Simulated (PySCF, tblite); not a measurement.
# C₆H₁₂FGeN: geometry, infrared bands and NMR shifts

Wanted: the infrared bands and NMR shifts of C₆H₁₂FGeN (`[H]/N=C/C/C(C)=[CH]/[GeH2][CH2]F`), by calculation.

Computed with tblite 0.8.0 and PySCF 2.14.0, with density-fitted response routines of our own, on a single molecule in the gas phase. Atoms are numbered from 0 throughout.

## 1. Starting geometry

21 atoms, charge 0, multiplicity 1; geometry from: force field or distance geometry start.

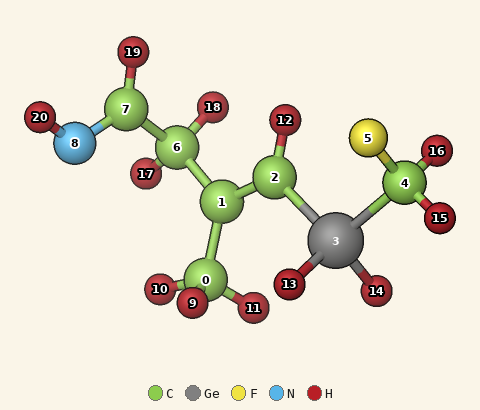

As it starts; carbon green, germanium grey, fluorine yellow, nitrogen blue, hydrogen red, atoms numbered.

## 2. Optimising the geometry with GFN2-xTB

Job settings and geometry (Å):

```
{"job": {"kind": "relax", "xc": "GFN2-xTB", "basis": "xTB"}, "charge": 0, "multiplicity": 1}
C      0.767000    -0.571200    -1.959400
C      0.681600    -0.594300    -0.461100
C     -0.431400    -0.258200     0.207700
Ge    -2.066400     0.311000    -0.688000
C     -3.423100     0.699100     0.662800
F     -2.982400     1.720500     1.471200
C      1.903700    -1.014000     0.339100
C      2.552300     0.175100     0.998600
N      3.115900     1.072400     0.282500
H      0.545200     0.457100    -2.321800
H      1.762000    -0.863600    -2.324300
H      0.011900    -1.276800    -2.385300
H     -0.467000    -0.281700     1.300100
H     -1.782400     1.572300    -1.526000
H     -2.572800    -0.826200    -1.600500
H     -4.360600     1.015000     0.161200
H     -3.614700    -0.201900     1.268700
H      2.650300    -1.525500    -0.306100
H      1.603800    -1.748400     1.128000
H      2.545000     0.259200     2.083500
H      3.553500     1.897100     0.730900
```

Launch:

```bash
> OMP_NUM_THREADS=1 python probes_run.py task.json out
```

One launch serves the whole session: the jobs run in the order shown.

Log:

```text
step      E/eV     max force
  0    -774.32613    2.228
  1    -774.41579    1.882
  2    -774.47168    0.607
  3    -774.50043    0.392
  4    -774.51569    0.212
  5    -774.51968    0.160
  6    -774.52565    0.199
  7    -774.53048    0.188
  8    -774.53321    0.114
  9    -774.53552    0.100
 10    -774.53728    0.107
 11    -774.53894    0.095
 12    -774.54051    0.084
 13    -774.54192    0.079
 14    -774.54308    0.070
 15    -774.54409    0.066
 16    -774.54503    0.068
 17    -774.54600    0.079
 18    -774.54708    0.104
 19    -774.54844    0.103
 20    -774.55019    0.141
 21    -774.55220    0.126
 22    -774.55421    0.092
 23    -774.55613    0.123
 24    -774.55825    0.136
 25    -774.56090    0.188
 26    -774.56387    0.173
 27    -774.56676    0.137
 28    -774.56963    0.144
 29    -774.57303    0.194
 30    -774.57622    0.273
 31    -774.58067    0.291
 32    -774.58567    0.186
 33    -774.59332    0.261
 34    -774.59599    0.191
 35    -774.60165    0.157
 36    -774.60694    0.167
 37    -774.60957    0.130
 38    -774.61367    0.179
 39    -774.61675    0.097
 40    -774.61855    0.112
 41    -774.62007    0.112
 42    -774.62160    0.111
 43    -774.62408    0.128
 44    -774.62632    0.106
 45    -774.62803    0.084
 46    -774.62914    0.080
 47    -774.63019    0.140
 48    -774.63133    0.110
 49    -774.63264    0.082
 50    -774.63413    0.074
 51    -774.63487    0.073
 52    -774.63666    0.089
 53    -774.63803    0.086
 54    -774.63928    0.070
 55    -774.64029    0.076
 56    -774.64132    0.079
 57    -774.64242    0.112
 58    -774.64365    0.073
 59    -774.64515    0.096
 60    -774.64612    0.104
 61    -774.64760    0.095
 62    -774.64907    0.070
 63    -774.65028    0.070
 64    -774.65110    0.066
 65    -774.65175    0.063
 66    -774.65237    0.065
 67    -774.65312    0.071
 68    -774.65415    0.076
 69    -774.65549    0.125
 70    -774.65709    0.105
 71    -774.65873    0.142
 72    -774.66030    0.101
 73    -774.66168    0.087
 74    -774.66339    0.084
 75    -774.66528    0.098
 76    -774.66758    0.139
 77    -774.66944    0.137
 78    -774.67164    0.127
 79    -774.67356    0.125
 80    -774.67557    0.126
 81    -774.67726    0.147
 82    -774.67916    0.122
 83    -774.68078    0.117
 84    -774.68243    0.113
 85    -774.68374    0.133
 86    -774.68503    0.109
 87    -774.68585    0.052
 88    -774.68642    0.061
 89    -774.68679    0.058
 90    -774.68739    0.064
 91    -774.68795    0.047
 92    -774.68849    0.054
 93    -774.68899    0.055
 94    -774.68952    0.071
 95    -774.69002    0.057
 96    -774.69037    0.055
 97    -774.69066    0.038
 98    -774.69097    0.041
 99    -774.69135    0.038
100    -774.69171    0.034
101    -774.69196    0.036
102    -774.69217    0.038
103    -774.69245    0.061
104    -774.69286    0.061
105    -774.69357    0.091
106    -774.69441    0.104
107    -774.69522    0.102
108    -774.69613    0.066
109    -774.69786    0.103
110    -774.69876    0.118
111    -774.69965    0.059
112    -774.69998    0.077
113    -774.70024    0.043
114    -774.70041    0.029
115    -774.70059    0.024
116    -774.70079    0.024
117    -774.70090    0.025
118    -774.70102    0.028
119    -774.70120    0.033
120    -774.70146    0.030
121    -774.70171    0.045
122    -774.70188    0.032
123    -774.70203    0.029
124    -774.70214    0.027
125    -774.70224    0.029
126    -774.70231    0.033
127    -774.70237    0.028
128    -774.70245    0.020
129    -774.70251    0.013
130    -774.70254    0.012
131    -774.70256    0.017
132    -774.70259    0.021
133    -774.70264    0.022
134    -774.70272    0.025
135    -774.70281    0.027
136    -774.70287    0.025
137    -774.70290    0.020
138    -774.70294    0.014
139    -774.70297    0.013
140    -774.70300    0.011
141    -774.70303    0.019
142    -774.70308    0.025
143    -774.70316    0.025
144    -774.70325    0.021
145    -774.70333    0.016
146    -774.70340    0.015
147    -774.70344    0.016
148    -774.70348    0.014
149    -774.70352    0.011
150    -774.70355    0.010
151    -774.70358    0.014
152    -774.70360    0.017
153    -774.70363    0.013
154    -774.70365    0.009
```

Step by step: (not every step is listed)

| step | energy from step 0 (eV) | largest force (eV/Å) |
| --- | --- | --- |
| 0 | 0.0000 | 2.2284 |
| 1 | -0.0897 | 1.8821 |
| 2 | -0.1455 | 0.6073 |
| 3 | -0.1743 | 0.3919 |
| 4 | -0.1896 | 0.2115 |
| 5 | -0.1935 | 0.1604 |
| 6 | -0.1995 | 0.1986 |
| 7 | -0.2043 | 0.1883 |
| 8 | -0.2071 | 0.1142 |
| 22 | -0.2281 | 0.0919 |
| 36 | -0.2808 | 0.1667 |
| 50 | -0.3080 | 0.0736 |
| 64 | -0.3250 | 0.0659 |
| 78 | -0.3455 | 0.1272 |
| 92 | -0.3624 | 0.0539 |
| 106 | -0.3683 | 0.1044 |
| 120 | -0.3753 | 0.0299 |
| 134 | -0.3766 | 0.0248 |
| 148 | -0.3773 | 0.0139 |
| 149 | -0.3774 | 0.0112 |
| 150 | -0.3774 | 0.0104 |
| 151 | -0.3774 | 0.0145 |
| 152 | -0.3775 | 0.0166 |
| 153 | -0.3775 | 0.0126 |
| 154 | -0.3775 | 0.0088 |

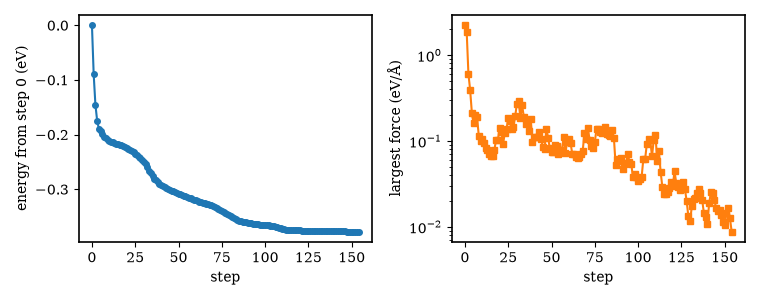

Energy and force, step by step.

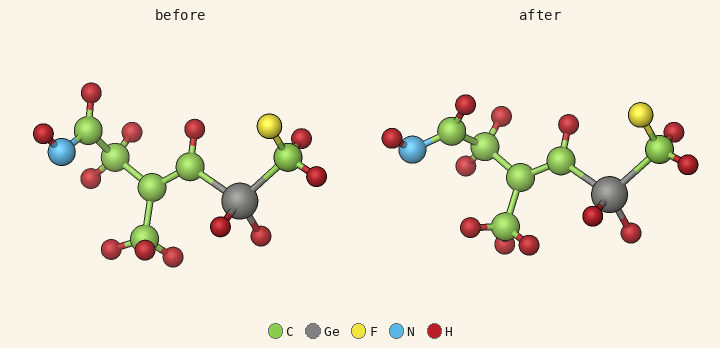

Before and after, at one scale.

Close pairs (by a distance rule), those that changed most:

| bond | before (Å) | after (Å) | change (Å) |
| --- | --- | --- | --- |
| Ge3–C4 | 1.953 | 1.991 | +0.037 |
| Ge3–H13 | 1.541 | 1.504 | -0.036 |
| Ge3–H14 | 1.543 | 1.507 | -0.036 |
| C6–H18 | 1.119 | 1.091 | -0.028 |
| C0–H11 | 1.118 | 1.090 | -0.028 |
| C7–N8 | 1.279 | 1.253 | -0.026 |
| C0–H9 | 1.113 | 1.089 | -0.024 |
| C6–H17 | 1.111 | 1.090 | -0.022 |

The end geometry stands in the next job.

## 3. Vibrational analysis with GFN2-xTB

Job settings and geometry (Å):

```
{"job": {"kind": "ir", "xc": "GFN2-xTB", "basis": "xTB"}, "charge": 0, "multiplicity": 1}
C      0.915758    -0.399780    -1.836281
C      0.630300    -0.568960    -0.382140
C     -0.549988    -0.320629     0.178491
Ge    -2.159160     0.323626    -0.706150
C     -3.547769     0.598200     0.693400
F     -3.070212     1.520559     1.604337
C      1.821192    -1.003337     0.441064
C      2.614608     0.227607     0.756138
N      3.670458     0.472985     0.127823
H      0.093662     0.109236    -2.336782
H      1.835302     0.168415    -1.968015
H      1.060259    -1.374144    -2.302274
H     -0.653764    -0.470758     1.247167
H     -1.951504     1.631321    -1.420001
H     -2.716913    -0.637802    -1.724053
H     -4.484849     0.999491     0.301000
H     -3.767016    -0.311952     1.258193
H      2.445446    -1.688120    -0.132393
H      1.496181    -1.475044     1.369124
H      2.166010     0.875563     1.521850
H      4.143079     1.340468     0.371219
```

Log:

```text
mode    cm-1     km/mol
  1      21.2      1.15
  2      34.7      0.95
  3      39.2      8.00
  4      56.0      1.09
  5     101.8      2.24
  6     131.4      1.63
  7     145.6      2.17
  8     164.6      0.66
  9     224.2      7.31
 10     236.4     12.31
 11     300.9     12.65
 12     418.4      5.51
 13     421.9     71.17
 14     462.7     12.99
 15     501.0     22.40
 16     555.7     13.02
 17     605.7    111.60
 18     655.2    135.07
 19     690.8     56.18
 20     747.1     58.92
 21     760.2    158.65
 22     801.6     23.74
 23     837.5    183.53
 24     898.4      4.79
 25     951.4      1.14
 26    1001.9     47.54
 27    1008.1     51.43
 28    1014.0     27.89
 29    1031.4     17.25
 30    1040.1      0.67
 31    1115.7     15.29
 32    1153.9     16.23
 33    1188.1     22.73
 34    1229.6     33.52
 35    1247.4      7.16
 36    1250.2     32.44
 37    1297.4      9.61
 38    1362.5     32.54
 39    1395.2     14.84
 40    1429.5      0.76
 41    1447.0      4.70
 42    1454.4      3.12
 43    1470.0     12.35
 44    1673.6    151.48
 45    1740.5    145.50
 46    1937.0    292.37
 47    1994.3    498.95
 48    2837.5    106.62
 49    2936.2     39.02
 50    2949.2     25.25
 51    2989.3     17.66
 52    3002.9     13.59
 53    3010.1     12.39
 54    3013.8     44.36
 55    3015.1     25.16
 56    3024.9     23.16
 57    3341.4     21.74
```

The strongest bands and the atoms that carry them (share of the mass-weighted mode):

| cm⁻¹ | km/mol | atoms |
| --- | --- | --- |
| 606 | 111.6 | H13 53 %, H15 13 % |
| 655 | 135.1 | H14 66 %, C4 14 % |
| 760 | 158.7 | H13 28 %, H15 23 %, H16 22 %, C4 21 % |
| 838 | 183.5 | H14 49 %, H13 48 % |
| 1674 | 151.5 | C1 56 %, C2 37 % |
| 1740 | 145.5 | C7 57 %, N8 37 % |
| 1937 | 292.4 | H14 65 %, H13 34 % |
| 1994 | 498.9 | H13 65 %, H14 34 % |

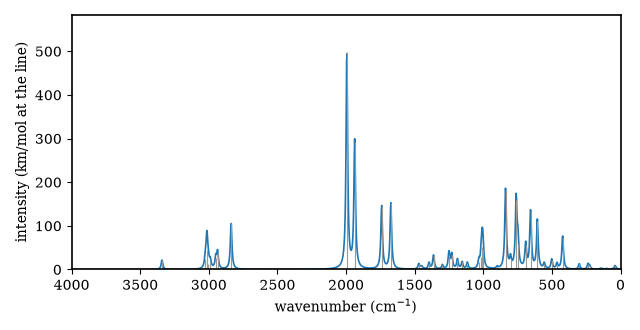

The infrared spectrum from these modes, unscaled. Lines are broadened to a width of 14 cm⁻¹ (Lorentzian).

## 4. Nuclear shieldings: PBE0/pcSseg-1

Same as in step 3 but for these lines:

```diff
@@ -1,2 +1,2 @@
-{"job": {"kind": "ir", "xc": "GFN2-xTB", "basis": "xTB"}, "charge": 0, "multiplicity": 1}
+{"job": {"kind": "nmr", "xc": "PBE0", "basis": "pcSseg-1"}, "charge": 0, "multiplicity": 1}
 C      0.915758    -0.399780    -1.836281
```

Method: GIAO PBE0/pcSseg-1 NMR shielding, non-relativistic, gas phase.

Log:

```text
coarse grid: 78584 points
cycle   1  E = -2466.3127495370  dE =  2.779e-01  |g| = 1.032e+00  |ddm| = 4.164e+00
cycle   2  E = -2466.2296161398  dE =  8.313e-02  |g| = 1.204e+00  |ddm| = 1.383e+00
cycle   3  E = -2466.4229026934  dE = -1.933e-01  |g| = 1.937e-01  |ddm| = 8.993e-01
cycle   4  E = -2466.4289310585  dE = -6.028e-03  |g| = 8.830e-02  |ddm| = 1.693e-01
cycle   5  E = -2466.4303883917  dE = -1.457e-03  |g| = 1.941e-02  |ddm| = 7.333e-02
cycle   6  E = -2466.4304576289  dE = -6.924e-05  |g| = 5.038e-03  |ddm| = 1.601e-02
cycle   7  E = -2466.4304617635  dE = -4.135e-06  |g| = 1.048e-03  |ddm| = 4.013e-03
final grid: 167352 points
cycle   8  E = -2466.4303976704  dE =  2.051e-07  |g| = 1.526e-03  |ddm| = 3.567e-03
cycle   9  E = -2466.4303967011  dE =  9.693e-07  |g| = 2.511e-03  |ddm| = 3.616e-03
cycle  10  E = -2466.4303982165  dE = -1.515e-06  |g| = 2.456e-04  |ddm| = 2.301e-03
cycle  11  E = -2466.4303982297  dE = -1.321e-08  |g| = 2.942e-05  |ddm| = 2.032e-04
cycle  12  E = -2466.4303982298  dE = -1.573e-10  |g| = 6.722e-06  |ddm| = 3.006e-05
converged SCF energy = -2466.4303982298

GIAO shielding tensors (ppm)
atom      isotropic    diamagn.    paramagn.     s11        s22        s33       span
  0 C      162.183     249.673     -87.490    145.306    158.274    182.968     37.662
  1 C       26.029     261.861    -235.832   -101.808     26.110    153.784    255.592
  2 C       63.610     260.327    -196.718    -28.161     78.176    140.815    168.976
  3 Ge    1522.955    2755.097   -1232.142   1440.152   1514.520   1614.192    174.040
  4 C      106.055     244.194    -138.139     53.070     85.075    180.019    126.949
  5 F      466.748     477.191     -10.444    403.695    489.115    507.432    103.736
  6 C      130.017     247.996    -117.979    112.385    135.433    142.232     29.846
  7 C       12.891     254.448    -241.556    -93.987     12.775    119.886    213.873
  8 N      -88.301     315.709    -404.010   -405.956    -80.741    221.794    627.750
  9 H       30.108      32.590      -2.482     24.424     31.695     34.206      9.781
 10 H       29.322      31.062      -1.740     24.732     29.069     34.165      9.432
 11 H       29.846      29.992      -0.147     26.487     27.145     35.905      9.418
 12 H       25.922      36.050     -10.128     22.504     25.163     30.097      7.593
 13 H       27.271      29.846      -2.575     20.475     23.262     38.076     17.601
 14 H       27.427      29.676      -2.250     20.575     22.936     38.768     18.193
 15 H       26.423      26.497      -0.074     21.370     26.979     30.921      9.550
 16 H       26.372      28.583      -2.211     21.441     26.969     30.705      9.264
 17 H       28.795      31.600      -2.805     26.307     27.477     32.602      6.295
 18 H       28.498      31.605      -3.106     25.509     28.267     31.720      6.211
 19 H       23.577      32.037      -8.460     20.760     24.242     25.728      4.968
 20 H       20.984      29.523      -8.539     13.813     24.180     24.958     11.144
```

Wall time 82 s (1 thread of Arm Neoverse V1, shared host); peak memory 1.1 GiB.

Shifts follow as δ = σ(reference) − σ, with reference shieldings (ppm) from runs at the same level and on the same kind of geometry: 1H TMS 31.72, 13C TMS 186.9, 19F CFCl3 170.9, 15N NH3 267.7, 73Ge GeMe4 1331. The references are single molecules in the gas phase, so shifts against H2O, NH3, PH3, H3PO4 or CFCl3 are not on the usual liquid scales and can be off by tens of ppm. Atoms listed in one row are averaged.

| atoms | environment | σ (ppm) | δ (ppm) |
| --- | --- | --- | --- |
| C7 | carbon bonded to C, N, H | 12.9 | 174.0 |
| C1 | carbon bonded to 3 C | 26.0 | 160.9 |
| C2 | carbon bonded to C, Ge, H | 63.6 | 123.3 |
| C4 | carbon bonded to F, Ge, 2 H | 106.1 | 80.9 |
| C6 | carbon bonded to 2 C, 2 H | 130.0 | 56.9 |
| C0 | carbon bonded to C, 3 H | 162.2 | 24.7 |
| H20 | hydrogen on a nitrogen bonded to C | 20.98 | 10.73 |
| H19 | hydrogen on a carbon bonded to C, N | 23.58 | 8.14 |
| H12 | hydrogen on a carbon bonded to C, Ge | 25.92 | 5.80 |
| H15, H16 | hydrogen on a carbon bonded to F, Ge | 26.40 | 5.32 |
| H13, H14 | hydrogen on a germanium bonded to 2 C | 27.35 | 4.37 |
| H17, H18 | hydrogen on a carbon bonded to 2 C | 28.65 | 3.07 |
| H9, H10, H11 | hydrogen on a carbon bonded to C | 29.76 | 1.96 |
| Ge3 | germanium bonded to 2 C, 2 H | 1523 | -192 |
| F5 | fluorine bonded to C | 466.7 | -295.8 |
| N8 | nitrogen bonded to C, H | -88.3 | 356.0 |

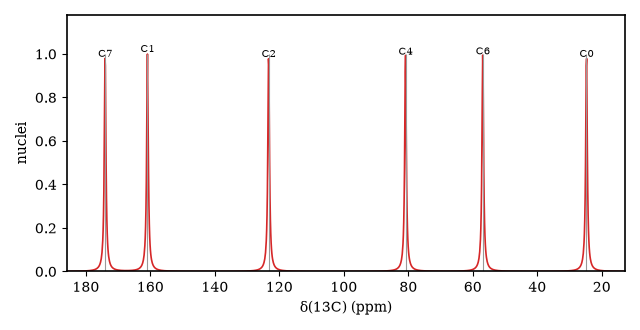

13C lines at the computed shifts, without couplings. Lines are broadened to a width of 0.60 ppm (Lorentzian).

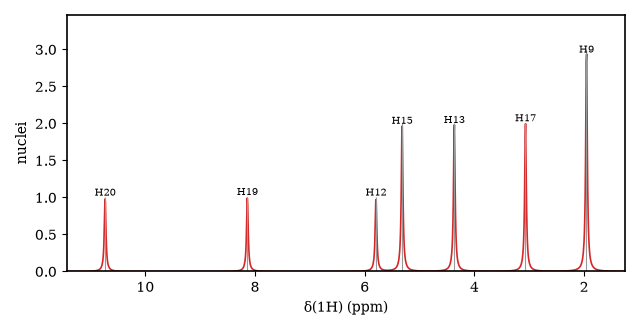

1H lines at the computed shifts, without couplings. Lines are broadened to a width of 0.04 ppm (Lorentzian).

The run also stored atomic charges by several schemes (e):

| atoms | Mulliken | IAO | Hirshfeld | ESP fit |
| --- | --- | --- | --- | --- |
| C0 | -0.15 | -0.43 | -0.12 | -0.51 |
| C1 | -0.37 | 0.06 | 0.02 | 0.34 |
| C2 | -0.34 | -0.43 | -0.16 | -0.56 |
| Ge3 | 0.45 | 0.62 | 0.32 | 0.41 |
| C4 | -0.09 | -0.20 | -0.06 | -0.10 |
| F5 | -0.35 | -0.33 | -0.13 | -0.21 |
| C6 | -0.09 | -0.29 | -0.07 | -0.41 |
| C7 | 0.03 | 0.06 | 0.06 | 0.46 |
| N8 | -0.34 | -0.44 | -0.23 | -0.73 |

Mulliken charges:

C0 -0.15; C1 -0.37; C2 -0.34; Ge3 0.45; C4 -0.09; F5 -0.35; C6 -0.09; C7 0.03; N8 -0.34; H9 0.13; H10 0.14; H11 0.13; H12 0.09; H13 0.00; H14 -0.01; H15 0.12; H16 0.12; H17 0.13; H18 0.13; H19 0.10; H20 0.17

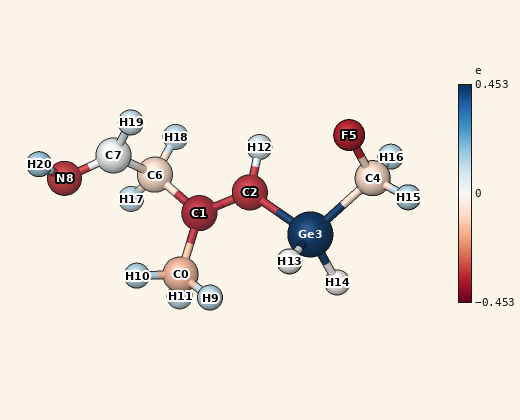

Mulliken charges, as colours on the atoms.

Mayer bond orders: C0–C1 1.07, C1–C2 1.82, C2–Ge3 0.90, Ge3–C4 0.93, C4–F5 0.84, C1–C6 1.04, C6–C7 0.97, C7–N8 2.01.

## 5. What came out

| quantity | value |
| --- | --- |
| strongest single infrared mode (GFN2-xTB) | 1994 cm⁻¹, 499 km/mol |
| zero-point energy (GFN2-xTB) | 100.6 kcal/mol |
| 13C shifts against TMS (PBE0/pcSseg-1) | 174.0, 160.9, 123.3, 80.9, 56.9, 24.7 ppm |
| 1H shifts against TMS (PBE0/pcSseg-1, means over atoms taken as alike) | 10.73, 8.14, 5.80, 5.32, 4.37, 3.07, 1.96 ppm |
| 73Ge shifts against GeMe4 (PBE0/pcSseg-1) | -192 ppm |
| 19F shifts against CFCl3 (PBE0/pcSseg-1) | -295.8 ppm |
| 15N shifts against NH3 (PBE0/pcSseg-1) | 356.0 ppm |

**Reading.** The optimisation took 154 steps and gained 0.378 eV; among the close pairs (by a distance rule), Ge3–C4 changed most, from 1.953 to 1.991 Å. No mode is imaginary among the 57: a minimum at this level. The strongest single mode, at 1994 cm⁻¹, moves mainly H13 and H14. GFN2-xTB is a fitted tight-binding method: band positions and strengths are rough. Its intensities can rank the bands wrongly. At PBE0/pcSseg-1: The widest tensor belongs to N8: span 628 ppm, with a paramagnetic part of -404 ppm. Spin-orbit coupling is left out, which matters for shieldings and couplings at and beside the heavy atoms.
